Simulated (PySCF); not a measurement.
C$_{4}$H$_{12}$AlBO (SMILES B[C@H]1CC[O+]([AlH3-])C1)

```xyz
19

B    -2.3411    0.7147    1.0901
C    -1.0505    0.0767    0.4732
C    -1.1170   -0.5503   -0.9371
C     0.3095   -0.3777   -1.4876
O     1.0857    0.1288   -0.4138
Al    2.5510   -0.5488    0.5148
C     0.2198    0.9214    0.3783
H    -3.3894    0.2971    0.7936
H    -2.2425    1.5760    1.8709
H    -0.8070   -0.7370    1.1770
H    -1.4086   -1.5972   -0.8928
H    -1.8337   -0.0243   -1.5664
H     0.3307    0.3434   -2.3137
H     0.7745   -1.3088   -1.8123
H     3.0705   -1.4722   -0.6510
H     3.2626    0.8275    0.8024
H     1.8251   -1.2297    1.7510
H     0.7137    1.0894    1.3368
H     0.0370    1.8805   -0.1207
```

Geometry: GFN2-xTB.

These are results of PBE0/pcSseg-1, SCF density, gas phase, non-relativistic in PySCF, not measurements.

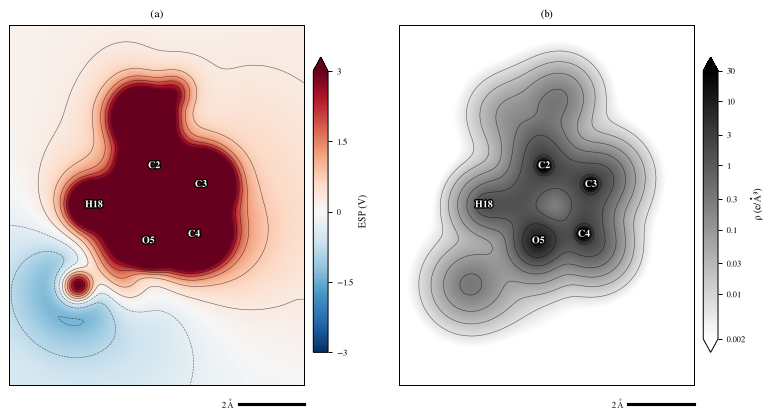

Figure 1. (a) molecular electrostatic potential; (b) total electron density on the plane of atoms C2, C3 and C4.

Read the bonding off the picture.

- The plane passes through C, O and H nuclei.
- C–O (1.42 Å): ρ at the midpoint is about 2 e/Å³, with its minimum of 1.7 e/Å³ about 0.5 Å from C.
- C–C (1.54 Å): ρ is about 1.6 e/Å³ halfway.
- In this plane, outside the dense part of the molecule, the potential is most negative (−1.4 V) near H16, which lies off the plane.

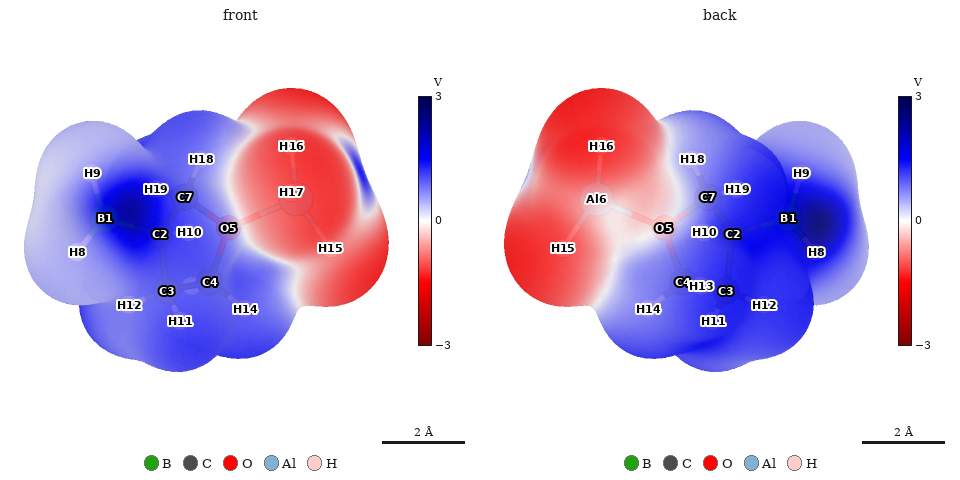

Figure 2. The electrostatic potential painted on the density surface at 0.002 e/bohr³, seen from the front and from behind; red is negative and blue positive.

Where is the surface potential most negative and most positive?

The most negative region (about −1.3 V) lies over H15 and H16, the most positive (about +2.3 V) over B1.

What dipole moment does the calculation give?

Its dipole moment is 5.43 D.

The PBE0/pcSseg-1 NMR shielding run behind this (19 atoms in its input) needed 40 s (wall time) on one thread of Arm Neoverse V1, with a peak memory of 0.84 GiB. The host was shared with other jobs, which can slow a run.
